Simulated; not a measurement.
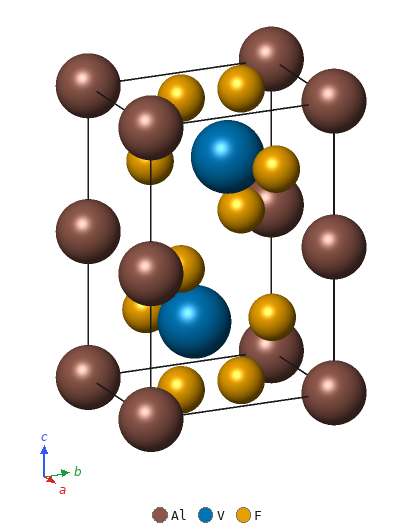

Drawn in the spheres-only manner and seen slightly off an axis. Lines trace the edges of the simulation cell.

```xyz
12
Lattice="2.8400 4.2031 0.0000 2.8400 -4.2031 0.0000 0.0000 0.0000 -6.5155" Properties=species:S:1:pos:R:3 pbc="T T T"
Al    0.0000    0.0000    0.0000
Al    0.0000    0.0000   -3.2577
V     2.8400   -1.1626   -4.8866
V     2.8400    1.1626   -1.6289
F     4.2986   -0.1421   -4.8866
F     1.3814    0.1421   -1.6289
F     4.2986    0.1421   -1.6289
F     1.3814   -0.1421   -4.8866
F     2.8400    2.0948   -0.2782
F     2.8400   -2.0948   -3.5360
F     2.8400   -2.0948   -6.2373
F     2.8400    2.0948   -2.9795
```

Calculation details: unnamed code, DFT, PAW plane waves, r2SCAN; cutoff 500 eV, the zone sampled with 7×7×5 points, Fermi-Dirac smearing of 0.1 eV, no spin polarisation. The pressure of the cell is 36 GPa.

**Give the Bader charge of each element.**

Al +1.80 e; V +1.75 e; F -0.97 to -0.81 e.

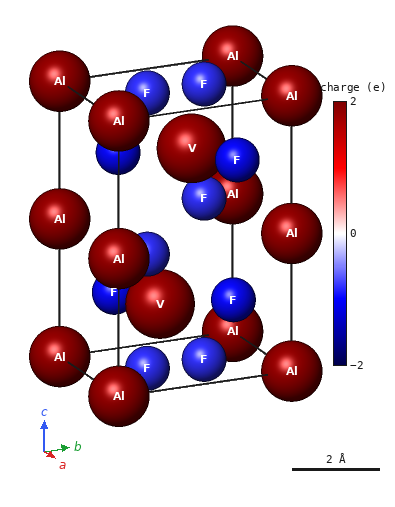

The atoms coloured by those charges.

About the cell: it is a generated cell, made by putting these elements into a known structure type (the compound may or may not exist in this form), and it is unrelaxed. It went into a calculation with the program.

At this level of theory the cell isn't at rest (compressed, at 36 GPa and force components up to 6.3 eV/Å), so its distances can differ from those at equilibrium, the more so the softer the solid.

Timing: the run behind this (12 atoms in its input) took 2 min of wall time on one thread (processor not recorded). The program was a development build.
